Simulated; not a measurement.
# How electrons decay in GeCl₂

GeCl₂, trigonal, space group P3̄m1 (No. 164); a = 3.854 Å and c = 18.837 Å. The states were computed for this cell by PBEsol. Shown are waves along the normal of the (001) plane, without any component across it: on the right those that travel, on the left how fast the others decay. Energies count from the highest filled level.

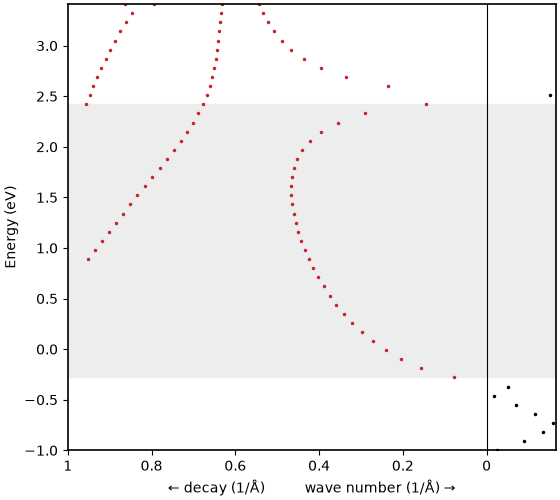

In the shaded range no wave travels along this direction; there every state dies off. The slowest one falls off by a factor e over 2.1 Å where it decays the fastest, 1.9 eV above the lower edge of that range. The chance to tunnel goes with the square of the amplitude: a layer 2.0 nm thick passes of the order of exp(−2 × 0.47 × 20) = 8 × 10⁻⁹ of the waves at that energy. PBEsol makes the gap too small as a rule, and with it the decay. The structure is taken as given: this run doesn't tell whether it is the form that the compound takes at room conditions.

The run (SCF and transmission, PBEsol, GeCl2, 9 atoms, k-mesh 8×8×2, cutoff 420 eV) took 28 s on 2 threads of Intel Xeon Platinum 8375C at 2.90GHz (Ice Lake), shared host.
